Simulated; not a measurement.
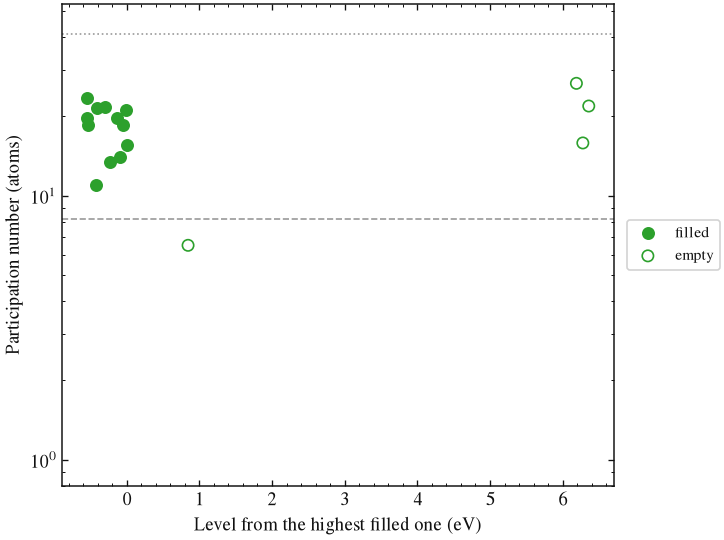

Levels near the gap of a 41-atom cell against the number of atoms over which each spreads (dotted: all atoms; dashed: a fifth of them). Host BaHfO₃ with interstitial F.

The material is Ba$_{8}$Hf$_{8}$O$_{24}$F (defect cell), 41 atoms in the cell, cell charge +1 e; a = 8.32 Å, b = 8.32 Å, c = 8.32 Å, α = 90.00°, β = 90.00°, γ = 90.00°.

Computed with an electronic-structure code: DFT, HSE06, PAW, plane waves, one k point, (0.25, 0.25, 0.25), 420 eV cutoff, Fermi-Dirac smearing of 0.01 eV.

> Which of these levels are localised (under the dashed line)?

1 of the 16 levels shown spreads over less than a fifth of the cell: 0.85 eV (empty, over about 6 atoms, mostly O).

> How far apart are the highest filled and the lowest empty level?

The lowest empty level lies 0.85 eV above the highest filled one.

One k point in a finite cell, so levels carry errors of tenths of an eV.

Timing: a run of the HSE06 single point behind this (41 atoms in its input) took 13 s of wall time on one NVIDIA GB200 GPU, with 8 threads of Arm Neoverse V2. The host was shared, and the program was a development build.
